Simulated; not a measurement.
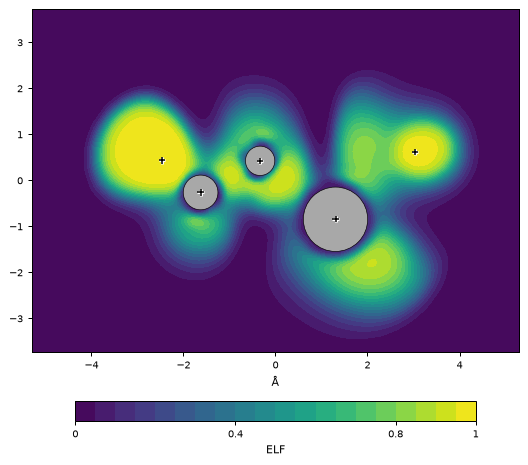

The ELF on a plane through atoms (crosses mark nuclei in the plane; grey discs cover the cores).

Method: RKS PBE0-D4/def2-TZVPP.

Candidates:
A. H2O2Si···CH5N
B. H7OSi2···CH3
C. CH6BO2···Cl

Q: Which system is this?

A: Candidate A: H2O2Si···CH5N on the plane of atoms N2, C3 and H10, which holds Si, N, C and H. Si1···N2 (2.07 Å): the ELF peaks at about 0.95 between the atoms. C–N (1.47 Å): the ELF peaks at about 0.95 between the atoms; a shared electron pair.

Cost: 3 timed runs behind this (PBE0-D4/def2-TZVPP; inputs of 11 to 14 atoms) took 1.6 to 2 s of wall time each, on 8 threads of Arm Neoverse V1. The hosts were shared with other jobs. The program was a development build.
